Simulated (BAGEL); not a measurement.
# CHFGaNO (SMILES O=C=[N][GaH][F]): HF/def2-SVP (density fitting with qzvpp-jkfit)

Aim: the vertical ionisation energy of CHFGaNO at HF/def2-SVP (density fitting with qzvpp-jkfit), from 2 runs. 

The calculation is run with BAGEL 1.2.2.

2 further runs of the same task are left out: 2 that didn't finish.

### Step 1. The structure to begin with

CHFGaNO: 6 atoms, total charge 0, spin state singlet. SMILES: `O=C=[N][GaH][F]`. Geometry: a GFN2-xTB relaxation, a rough one for these elements and not checked as a minimum. This is one conformer, not always the lowest.

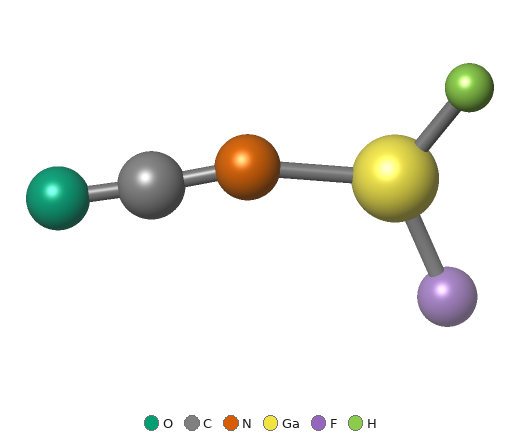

The structure, seen from a chosen angle (oxygen teal, carbon grey, nitrogen orange, gallium yellow, fluorine purple, hydrogen green).

### Step 2. The energy at HF/def2-SVP (density fitting with qzvpp-jkfit)

Input file calc.json:

```json
{ "bagel" : [

{
  "title" : "molecule",
  "basis" : "svp",
  "df_basis" : "qzvpp-jkfit",
  "angstrom" : true,
  "geometry" : [
    { "atom" : "O", "xyz" : [    1.437640,   -2.313110,   -0.997580 ] },
    { "atom" : "C", "xyz" : [    0.862090,   -1.445010,   -0.504420 ] },
    { "atom" : "N", "xyz" : [    0.261310,   -0.576280,    0.060040 ] },
    { "atom" : "Ga", "xyz" : [   -0.612290,    0.970460,    0.443730 ] },
    { "atom" : "F", "xyz" : [   -0.751790,    2.151450,   -0.811810 ] },
    { "atom" : "H", "xyz" : [   -1.196960,    1.212480,    1.810040 ] }
  ]
},
{ "title" : "hf" },
{ "title" : "print", "file" : "orbitals.molden", "orbitals" : true }

]}
```

Launch:

```
BAGEL_NUM_THREADS=1 BAGEL calc.json > calc.out
```

What it wrote:

```text
* using 1 threads per process

  ===============================================================
  ===============================================================

  *** Geometry ***

  { "atom" : "O", "xyz" : [      2.716746,     -4.371144,     -1.885153 ] },
  { "atom" : "C", "xyz" : [      1.629114,     -2.730673,     -0.953216 ] },
  { "atom" : "N", "xyz" : [      0.493804,     -1.089011,      0.113459 ] },
  { "atom" : "Ga", "xyz" : [     -1.157060,      1.833904,      0.838528 ] },
  { "atom" : "F", "xyz" : [     -1.420677,      4.065651,     -1.534099 ] },
  { "atom" : "H", "xyz" : [     -2.261927,      2.291255,      3.420480 ] },

  Number of auxiliary basis functions:      590

  Since a DF basis is specified, we compute 2- and 3-index integrals:
    o Being stored without compression. Storage requirement is 0.041 GB

  Number of basis functions:       93
  Number of electrons      :       62

    * METHOD: MOLECULE                             0.88

  *** RHF ***

  === Nuclear Repulsion ===
   307.8357707005

      * DIIS with orbital gradients will be used.

  === RHF iteration (svp) ===
      0      -2189.80167081          0.01948123           0.29
      1      -2189.96752977          0.01372147           0.25
      2      -2190.07512729          0.00143934           0.27
      3      -2190.07645411          0.00071678           0.25
      4      -2190.07679402          0.00016668           0.26
      5      -2190.07681351          0.00004413           0.21
      6      -2190.07681569          0.00001675           0.26
      7      -2190.07681606          0.00000828           0.28
      8      -2190.07681614          0.00000308           0.27
      9      -2190.07681616          0.00000149           0.25
     10      -2190.07681617          0.00000097           0.25
     11      -2190.07681617          0.00000037           0.28
     12      -2190.07681617          0.00000019           0.26
     13      -2190.07681617          0.00000007           0.26
     14      -2190.07681617          0.00000003           0.27
     15      -2190.07681617          0.00000001           0.27
     16      -2190.07681617          0.00000001           0.27
    * SCF iteration converged.

    * Permanent dipole moment:
           (    0.432810,    -0.287821,    -0.879421) a.u.

    * METHOD: HF                                   5.30

    * METHOD: PRINT                                0.02

  ===============================================================
```

Wall time 6.9 s (1 thread of Intel Xeon at 2.50GHz (Skylake/Cascade Lake), shared host).

### Step 3. The doublet cation at the same level

Input file input.json:

```json
{ "bagel" : [

{
  "title" : "molecule",
  "basis" : "svp",
  "df_basis" : "qzvpp-jkfit",
  "angstrom" : true,
  "geometry" : [
    { "atom" : "O", "xyz" : [    1.437640,   -2.313110,   -0.997580 ] },
    { "atom" : "C", "xyz" : [    0.862090,   -1.445010,   -0.504420 ] },
    { "atom" : "N", "xyz" : [    0.261310,   -0.576280,    0.060040 ] },
    { "atom" : "Ga", "xyz" : [   -0.612290,    0.970460,    0.443730 ] },
    { "atom" : "F", "xyz" : [   -0.751790,    2.151450,   -0.811810 ] },
    { "atom" : "H", "xyz" : [   -1.196960,    1.212480,    1.810040 ] }
  ]
},
{
  "title" : "uhf",
  "charge" : 1,
  "nopen" : 1
},
{
  "title" : "print",
  "file" : "orbitals.molden",
  "orbitals" : true
}

]}
```

Launch:

```
BAGEL_NUM_THREADS=1 BAGEL input.json > input.out
```

What it wrote:

```text
* using 1 threads per process

  ===============================================================
  ===============================================================

  *** Geometry ***

  { "atom" : "O", "xyz" : [      2.716746,     -4.371144,     -1.885153 ] },
  { "atom" : "C", "xyz" : [      1.629114,     -2.730673,     -0.953216 ] },
  { "atom" : "N", "xyz" : [      0.493804,     -1.089011,      0.113459 ] },
  { "atom" : "Ga", "xyz" : [     -1.157060,      1.833904,      0.838528 ] },
  { "atom" : "F", "xyz" : [     -1.420677,      4.065651,     -1.534099 ] },
  { "atom" : "H", "xyz" : [     -2.261927,      2.291255,      3.420480 ] },

  Number of auxiliary basis functions:      590

  Since a DF basis is specified, we compute 2- and 3-index integrals:
    o Being stored without compression. Storage requirement is 0.041 GB

  Number of basis functions:       93
  Number of electrons      :       62

    * METHOD: MOLECULE                             0.92

  *** Open-shell HF ***

  === Nuclear Repulsion ===
   307.8357707005

      * DIIS with orbital gradients will be used.

  === UHF iteration (svp) ===
      0      -2189.30277067          0.03925554           0.46
      1      -2189.46120272          0.03438824           0.45
      2      -2189.54876147          0.02643933           0.39
      3      -2189.66385219          0.00406179           0.50
      4      -2189.67824586          0.00324184           0.43
      5      -2189.69238634          0.00194564           0.57
      6      -2189.70090834          0.00101108           0.57
      7      -2189.70228441          0.00077980           0.56
      8      -2189.70349277          0.00053000           0.58
      9      -2189.70446402          0.00037350           0.57
     10      -2189.70471582          0.00023387           0.56
     11      -2189.70484471          0.00014176           0.56
     12      -2189.70488293          0.00008897           0.55
     13      -2189.70490063          0.00003880           0.56
     14      -2189.70490296          0.00002182           0.54
     15      -2189.70490363          0.00000797           0.55
     16      -2189.70490379          0.00000504           0.49
     17      -2189.70490383          0.00000407           0.48
     18      -2189.70490387          0.00000361           0.43
     19      -2189.70490389          0.00000346           0.47
     20      -2189.70490393          0.00000336           0.53
     21      -2189.70490396          0.00000330           0.57
     22      -2189.70490400          0.00000325           0.59
     23      -2189.70490408          0.00000317           0.53
     24      -2189.70490428          0.00000296           0.51
     25      -2189.70490451          0.00000266           0.50
     26      -2189.70490494          0.00000208           0.50
     27      -2189.70490518          0.00000149           0.52
     28      -2189.70490524          0.00000106           0.52
     29      -2189.70490527          0.00000070           0.47
     30      -2189.70490528          0.00000035           0.42
     31      -2189.70490528          0.00000020           0.48
     32      -2189.70490528          0.00000015           0.46
     33      -2189.70490528          0.00000010           0.44
     34      -2189.70490528          0.00000006           0.35
     35      -2189.70490528          0.00000005           0.40
     36      -2189.70490528          0.00000004           0.35
     37      -2189.70490528          0.00000004           0.35
     38      -2189.70490528          0.00000004           0.48
     39      -2189.70490528          0.00000004           0.45
     40      -2189.70490528          0.00000004           0.49
     41      -2189.70490528          0.00000003           0.39
     42      -2189.70490528          0.00000003           0.35
     43      -2189.70490528          0.00000003           0.35
     44      -2189.70490528          0.00000002           0.38
     45      -2189.70490528          0.00000001           0.38
     46      -2189.70490528          0.00000001           0.45
    * SCF iteration converged.

    * S^2 (UHF) is 0.9052

    * Permanent dipole moment:
           (   -0.846664,     2.117066,    -0.490964) a.u.

    * METHOD: UHF                                 23.13

    * METHOD: PRINT                                0.02

  ===============================================================
```

Run time: 25 s. Hardware: 1 thread of Intel Xeon at 2.50GHz (Skylake/Cascade Lake), shared host.

### Step 4. What came out

At HF/def2-SVP (density fitting with qzvpp-jkfit):

```
                                          quantity           value
                     singlet CHFGaNO: total energy  -2190.07682 Eh
                    singlet CHFGaNO: dipole moment          2.60 D
                      singlet CHFGaNO: HOMO energy       -12.25 eV
                      singlet CHFGaNO: LUMO energy         1.32 eV
                    singlet CHFGaNO: HOMO–LUMO gap        13.57 eV
                      doublet cation: total energy  -2189.70491 Eh
                              doublet cation: ⟨S²⟩           0.905
vertical ionisation energy (to the doublet cation)       10.120 eV
```

In words: The vertical ionisation energy comes to 10.12 eV (976 kJ/mol). The negative HOMO energy of the first species, 12.25 eV, lies 2.13 eV above that difference. ⟨S²⟩ (doublet cation) is 0.91 where a pure doublet has 0.75: the reference is spin-contaminated.
